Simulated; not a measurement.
BFH₂SSe (SMILES FB(S)[SeH])

Input

```
crystal:
  periodic: [false, false, false]
  atoms:
    - { symbol: F, position_ang: [-0.6365, -0.8824, 1.5273] }
    - { symbol: B, position_ang: [-0.1362, -0.2086, 0.3394] }
    - { symbol: S, position_ang: [1.6476, 0.2971, 0.2918] }
    - { symbol: Se, position_ang: [-1.2271, 0.1506, -1.2633] }
    - { symbol: H, position_ang: [2.0688, -0.9593, -0.2357] }
    - { symbol: H, position_ang: [-1.6746, 1.5386, -0.7056] }
basis:
  gaussian:
    orbitals: "6-31G*"
hamiltonian:
  xc: revpbe0
output:
  orbitals: {}
```

Run with:

```sh
python energy_bfh2sse.py
```

Level of theory: SCF revpbe0, Gaussian basis.

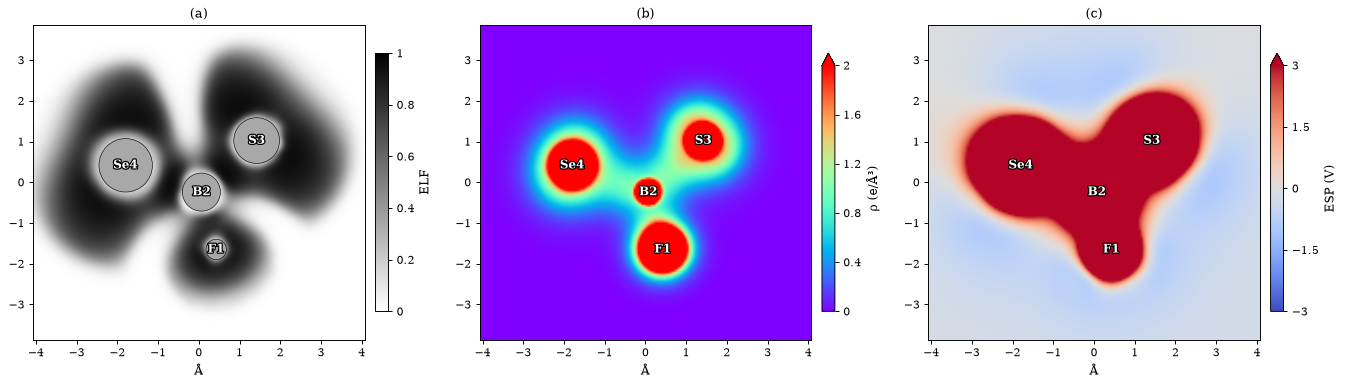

Figure 1. (a) electron localisation function; (b) electron density; (c) electrostatic potential on the plane of atoms S3, B2 and Se4. Grey discs cover the atomic cores in the ELF map.

What do the fields say about this system?

The section cuts through F, B, S and Se sites.
B–F (1.45 Å): ρ at the midpoint is about 1.6 e/Å³; the ELF peaks at about 0.85 between the atoms: a polar covalent bond.
B–S (1.85 Å): ρ at the midpoint is about 1.2 e/Å³, with its minimum of 1 e/Å³ about 0.6 Å from B; the ELF peaks at about 0.95 between the atoms; a shared electron pair.
B–Se (1.97 Å): ρ at the midpoint is about 0.97 e/Å³; the ELF peaks at about 0.95 between the atoms; localised, covalent bonding.
The ELF also peaks beside F1, Se4 and S3, away from the bonds: lone-pair regions.
In this plane, outside the dense part of the molecule, the potential is most negative (−0.9 V) near S3.

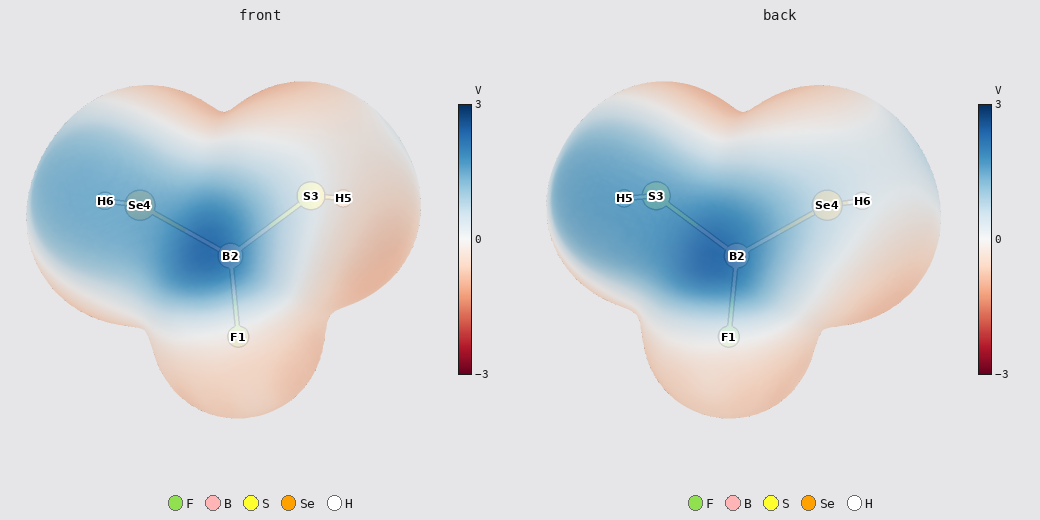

Figure 2. The molecular electrostatic potential painted on the density surface at 0.002 e/bohr³, seen from the front and from behind; the colour scale runs from red (negative) to blue (positive).

Describe the electrostatic potential map.

The most negative region (about −0.9 V) lies over S3, the most positive (about +2.3 V) over B2.

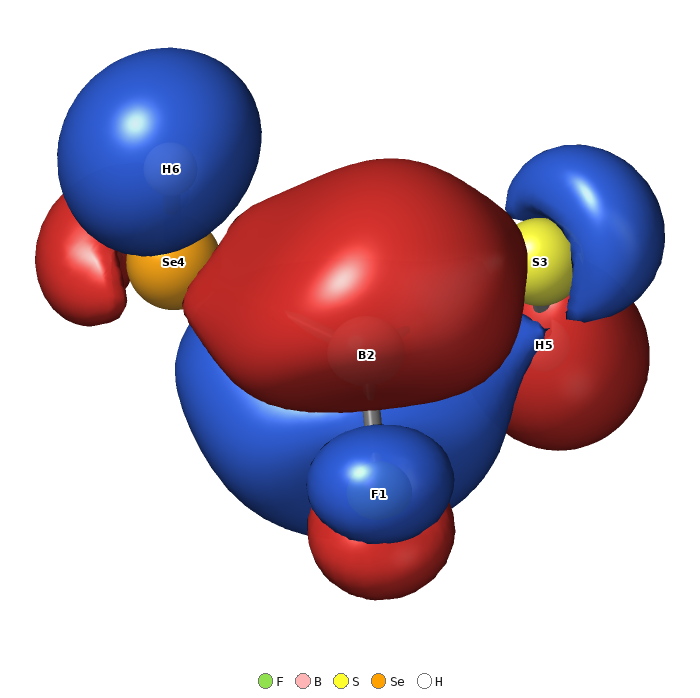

Figure 3. The LUMO at ±0.08 Å⁻³ᐟ² (blue and red are the two phases), seen at a tilt.

Where does this orbital lie, and at what energy?

It lies mainly on B2 (about 50 %), S3 (about 10 %), F1 (about 10 %), H6 (about 10 %) and H5 (about 5 %). Its energy is −2.31 eV.

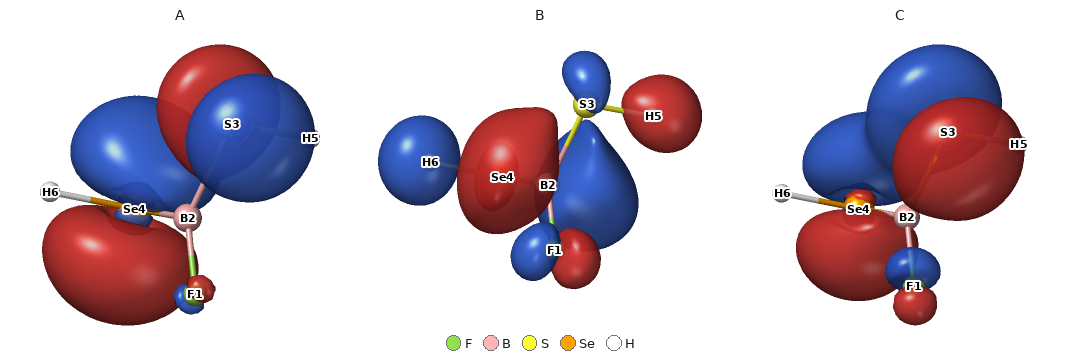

Figure 4. Three frontier orbitals at ±0.1 Å⁻³ᐟ² (blue and red are the two phases), in no order.

Which picture is the HOMO−1, the HOMO and the LUMO?

C is the HOMO−1 (−7.95 eV). By Hirshfeld shares it lies mainly on S3 (about 55 %), Se4 (about 30 %) and B2 (about 10 %). A is the HOMO (−6.76 eV). Its weight (Hirshfeld) is mainly on Se4 (about 60 %) and S3 (about 30 %). B is the LUMO (−2.31 eV). By Hirshfeld shares it lies mainly on B2 (about 50 %), S3 (about 10 %), F1 (about 10 %), H6 (about 10 %) and H5 (about 5 %).

What is the HOMO–LUMO gap?

4.45 eV between the orbital energies.

Timing: the run behind this (6 atoms in its input) needed 2.7 s (wall time) on one thread of Arm Neoverse V2. The host was shared, so the time is rough. The program was a development build.
